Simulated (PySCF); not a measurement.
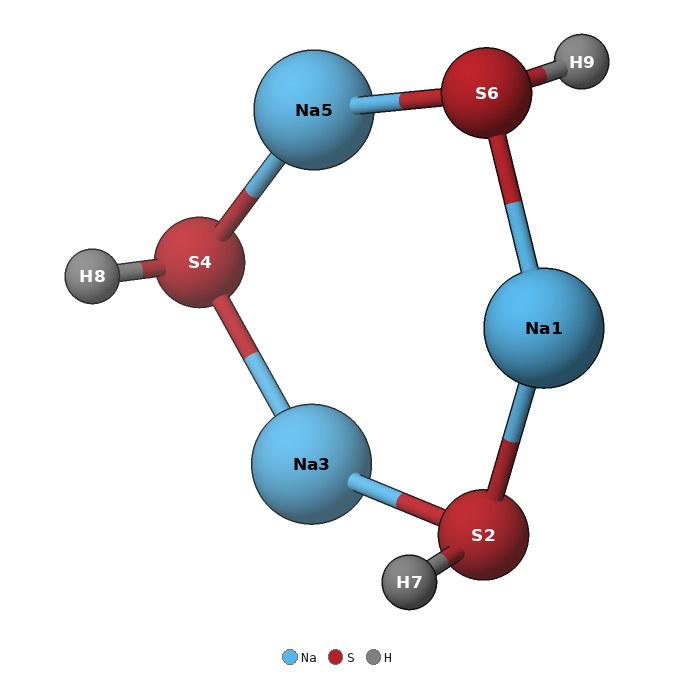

Computed geometry: PBE0-D3(BJ)/def2-SVP optimisation. No frequency run is at hand to confirm it as a minimum. Properties computed with B3LYP/pcJ-1 indirect spin-spin coupling, non-relativistic, gas phase (PySCF 2.14.0). Isotopes: 1H, 33S.

Give the spin–spin coupling constants of these pairs, with the number of bonds between them: S2/H7, S4/H8, S6/H9.

| pair | bonds apart | J (Hz) |
| --- | --- | --- |
| S2, H7 | 1 | 17.8 |
| S4, H8 | 1 | 17.6 |
| S6, H9 | 1 | 17.2 |

The B3LYP/pcJ-1 indirect spin-spin coupling run behind this (9 atoms in its input) took 33 s of wall time on one thread (processor not recorded).
